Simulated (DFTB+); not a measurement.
# DFTB2 run of CHNS (isothiocyanic acid)

Aim: the energy change on altering one bond length of CHNS (isothiocyanic acid) at DFTB2, from 2 runs. 

Program for the calculation: DFTB+ 25.1.

8 further runs of the same task are left out: 8 set aside as unsound or not needed.

### 1 The system as given

CHNS has 4 atoms, charge 0, and is taken as a singlet. SMILES: `N=C=S`. The shape is that of a GFN2-xTB optimisation.

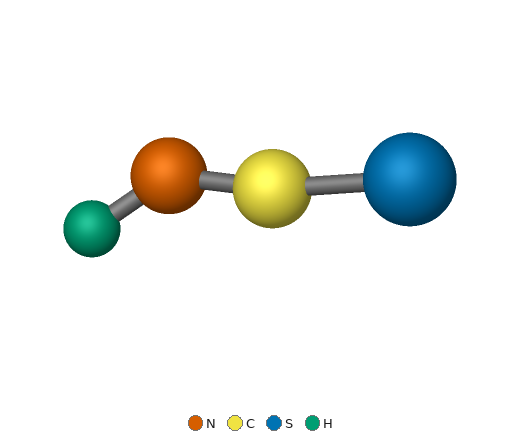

Viewed from a chosen angle; nitrogen orange, carbon yellow, sulfur blue, hydrogen teal.

### 2 Energy and forces at DFTB2

File input.xyz:

```xyz
4

N     -0.269560     0.603140    -0.453890
C      0.266760    -0.245870     0.196130
S      1.202460    -1.214680     0.962110
H     -1.199660     0.857400    -0.704350
```

File dftb_in.hsd:

```
Geometry = xyzFormat {
  <<< "input.xyz"
}

Hamiltonian = DFTB {
  SCC = Yes
  SlaterKosterFiles = Type2FileNames {
    Prefix = "slakos/"
    Separator = ""
    Suffix = ".spl"
    LowerCaseTypeName = Yes
  }
  MaxAngularMomentum {
    N = "p"
    C = "p"
    S = "d"
    H = "s"
  }
  SCCTolerance = 1e-08
  MaxSCCIterations = 300
  Filling = Fermi {
    Temperature [Kelvin] = 300
  }
  SpinPolarisation = Colinear {
    UnpairedElectrons = 0
  }
  SpinConstants {
    ShellResolvedSpin = No
    N = -0.026
    C = -0.023
    S = -0.016
    H = -0.072
  }
}

Analysis {
  PrintForces = Yes
}

Options {
  WriteResultsTag = Yes
}

ParserOptions {
  ParserVersion = 14
}
```

Command:

```sh
$ dftb+ > run.log
```

The program printed:

```text
|  DFTB+ development version (commit: a23bfb2)

Reading input file 'dftb_in.hsd'
Parser version: 14

--------------------------------------------------------------------------------
Reading SK-files:
./slakos/nn.spl
./slakos/nc.spl
./slakos/ns.spl
./slakos/nh.spl
./slakos/cc.spl
./slakos/cs.spl
./slakos/ch.spl
./slakos/ss.spl
./slakos/sh.spl
./slakos/hh.spl
Done.

Processed input in HSD format written to 'dftb_pin.hsd'

[... 48 lines left out ...]
--------------------------------------------------------------------------------

***  Geometry step: 0

 iSCC Total electronic   Diff electronic      SCC error
    1   -0.72409351E+01    0.00000000E+00    0.42797791E+00
    2   -0.71495091E+01   -0.72409351E+01    0.48005877E+00
    3   -0.72534915E+01    0.91426058E-01    0.10562942E+00
[... 8 lines of this table left out ...]
   12   -0.72579520E+01   -0.70849993E-11    0.61919412E-08

Total Energy:                       -6.8766850764 H         -187.1241 eV
Extrapolated to 0K:                 -6.8766850764 H         -187.1241 eV
Total Mermin free energy:           -6.8766850764 H         -187.1241 eV
Force related energy:               -6.8766850764 H         -187.1241 eV

--------------------------------------------------------------------------------
--------------------------------------------------------------------------------
--------------------------------------------------------------------------------
Missing                                +       0.01 (100.0%)       0.01 (100.0%)
Total                                  =       0.01 (100.0%)       0.01 (100.0%)
--------------------------------------------------------------------------------
```

detailed.out:

```text
Fermi distribution function

Calculation with static geometry

********************************************************************************
 iSCC Total electronic   Diff electronic      SCC error
   12   -0.72579520E+01   -0.70849993E-11    0.61919412E-08
********************************************************************************

 Total charge:    -0.00000000

 Atomic gross charges (e)
 Atom           Charge
    1      -0.27467480
    2       0.27663916
    3      -0.24398722
    4       0.24202286

Nr. of electrons (up):      8.00000000
Atom populations (up)
 Atom       Population
    1       2.63733740
    2       1.86168042
    3       3.12199361
    4       0.37898857

[... 74 lines left out ...]
Band energy:                        -3.5857604165 H          -97.5735 eV
[... 7 lines left out ...]
Band energy:                        -3.5857604165 H          -97.5735 eV
[... 5 lines left out ...]
Energy H0:                          -7.2676079371 H         -197.7617 eV
Energy SCC:                          0.0096559278 H            0.2628 eV
Energy SPIN:                         0.0000000000 H            0.0000 eV
Total Electronic energy:            -7.2579520093 H         -197.4989 eV
Repulsive energy:                    0.3812669329 H           10.3748 eV
Total energy:                       -6.8766850764 H         -187.1241 eV
Extrapolated to 0:                  -6.8766850764 H         -187.1241 eV
Total Mermin free energy:           -6.8766850764 H         -187.1241 eV
Force related energy:               -6.8766850764 H         -187.1241 eV

Non-constrained calculation

SCC converged

Total Forces
    1     -0.002112586048      0.021576479548     -0.015697100307
    2      0.007363039878     -0.011044545815      0.008504600549
    3      0.015237660625     -0.017914286962      0.013997077899
    4     -0.020488114454      0.007382353229     -0.006804578140

Maximal derivative component:        0.215765E-01 au

Dipole moment:   -0.82371722    0.51058915   -0.42761090 au
Dipole moment:   -2.09368049    1.29778827   -1.08687857 Debye
```

Run time: 0.1 s. Hardware: 1 thread of Intel Xeon Platinum 8375C at 2.90GHz (Ice Lake), shared host.

### 3 The distorted shape, same level

File dftb_in.hsd:

```
Geometry = GenFormat {
  4 C
  N C S H
     1  1     -0.130007      0.564990     -0.416311
     2  2      0.406313     -0.284020      0.233709
     3  3      1.342013     -1.252830      0.999689
     4  4     -1.199660      0.857400     -0.704350
}

Hamiltonian = DFTB {
  SCC = Yes
  SlaterKosterFiles = Type2FileNames {
    Prefix = "slakos/"
    Separator = ""
    Suffix = ".spl"
    LowerCaseTypeName = Yes
  }
  MaxAngularMomentum = {
    N = "p"
    C = "p"
    S = "d"
    H = "s"
  }
  SCCTolerance = 1e-08
  MaxSCCIterations = 300
  Filling = Fermi {
    Temperature [K] = 300
  }
  SpinPolarisation = Colinear {
    UnpairedElectrons = 0
  }
  SpinConstants = {
    ShellResolvedSpin = No
    N = -0.026
    C = -0.023
    S = -0.016
    H = -0.072
  }
}

Analysis = {
  PrintForces = Yes
}

Options = {
  WriteResultsTag = Yes
}

ParserOptions = {
  ParserVersion = 14
}
```

Command:

```sh
$ dftb+ > output.log
```

The program printed:

```text
|  DFTB+ development version (commit: a23bfb2)

Reading input file 'dftb_in.hsd'
Parser version: 14

--------------------------------------------------------------------------------
Reading SK-files:
./slakos/nn.spl
./slakos/nc.spl
./slakos/ns.spl
./slakos/nh.spl
./slakos/cc.spl
./slakos/cs.spl
./slakos/ch.spl
./slakos/ss.spl
./slakos/sh.spl
./slakos/hh.spl
Done.

Processed input in HSD format written to 'dftb_pin.hsd'

[... 48 lines left out ...]
--------------------------------------------------------------------------------

***  Geometry step: 0

 iSCC Total electronic   Diff electronic      SCC error
    1   -0.71976525E+01    0.00000000E+00    0.42871866E+00
    2   -0.71198274E+01   -0.71976525E+01    0.45466481E+00
    3   -0.72104870E+01    0.77825145E-01    0.10324569E+00
[... 8 lines of this table left out ...]
   12   -0.72142689E+01   -0.57127636E-11    0.49917035E-08

Total Energy:                       -6.8663148320 H         -186.8419 eV
Extrapolated to 0K:                 -6.8663148320 H         -186.8419 eV
Total Mermin free energy:           -6.8663148320 H         -186.8419 eV
Force related energy:               -6.8663148320 H         -186.8419 eV

--------------------------------------------------------------------------------
--------------------------------------------------------------------------------
--------------------------------------------------------------------------------
Missing                                +       0.01 (100.0%)       0.01 (100.0%)
Total                                  =       0.01 (100.0%)       0.01 (100.0%)
--------------------------------------------------------------------------------
```

detailed.out:

```text
Fermi distribution function

Calculation with static geometry

********************************************************************************
 iSCC Total electronic   Diff electronic      SCC error
   12   -0.72142689E+01   -0.57127636E-11    0.49917035E-08
********************************************************************************

 Total charge:    -0.00000000

 Atomic gross charges (e)
 Atom           Charge
    1      -0.27321090
    2       0.27649241
    3      -0.24389405
    4       0.24061255

Nr. of electrons (up):      8.00000000
Atom populations (up)
 Atom       Population
    1       2.63660545
    2       1.86175379
    3       3.12194703
    4       0.37969373

[... 74 lines left out ...]
Band energy:                        -3.5433105964 H          -96.4184 eV
[... 7 lines left out ...]
Band energy:                        -3.5433105964 H          -96.4184 eV
[... 5 lines left out ...]
Energy H0:                          -7.2247969912 H         -196.5967 eV
Energy SCC:                          0.0105280796 H            0.2865 eV
Energy SPIN:                         0.0000000000 H            0.0000 eV
Total Electronic energy:            -7.2142689116 H         -196.3102 eV
Repulsive energy:                    0.3479540796 H            9.4683 eV
Total energy:                       -6.8663148320 H         -186.8419 eV
Extrapolated to 0:                  -6.8663148320 H         -186.8419 eV
Total Mermin free energy:           -6.8663148320 H         -186.8419 eV
Force related energy:               -6.8663148320 H         -186.8419 eV

Non-constrained calculation

SCC converged

Total Forces
    1     -0.094007361765      0.052665398302     -0.044738534165
    2      0.003311657928     -0.012228917918      0.009062147512
    3      0.016149776799     -0.018517500958      0.014498221010
    4      0.074545927038     -0.021918979426      0.021178165643

Maximal derivative component:        0.940074E-01 au

Dipole moment:   -0.88458158    0.52717342   -0.44396123 au
Dipole moment:   -2.24838230    1.33994130   -1.12843697 Debye
```

It took 0.1 s on 1 thread of Intel Xeon Platinum 8375C at 2.90GHz (Ice Lake), shared host.

### 4 What came out

Level: DFTB2.

| quantity | value |
| --- | --- |
| first shape: total energy | -6.87669 Eh |
| first shape: dipole moment | 2.69 D |
| first shape: HOMO energy | -6.30 eV |
| first shape: LUMO energy | -2.36 eV |
| first shape: HOMO–LUMO gap | 3.94 eV |
| first shape: largest force on an atom | 1.407 eV/Å |
| distorted shape: total energy | -6.86631 Eh |
| distorted shape: dipole moment | 2.85 D |
| distorted shape: HOMO energy | -6.25 eV |
| distorted shape: LUMO energy | -2.44 eV |
| distorted shape: HOMO–LUMO gap | 3.81 eV |
| distorted shape: largest force on an atom | 6.000 eV/Å |
| energy change with the N1–H4 bond stretched from 0.996 to 1.146 Å | 0.282 eV |

**Reading.** With the N1–H4 bond stretched from 0.996 to 1.146 Å the energy rises by 0.28 eV (27.2 kJ/mol). The first shape isn't relaxed at this level, so the change isn't measured from a minimum. The largest force (first shape) is 1.41 eV/Å: the shape isn't a stationary point for this species at this level. The dipole (first shape) comes from point charges on the atoms alone, without atomic dipoles, so it is partial. The dipole (distorted shape) comes from point charges on the atoms alone, without atomic dipoles, so it is partial. Mulliken charges (distorted shape) run from -0.27 on N1 to +0.28 on C2.
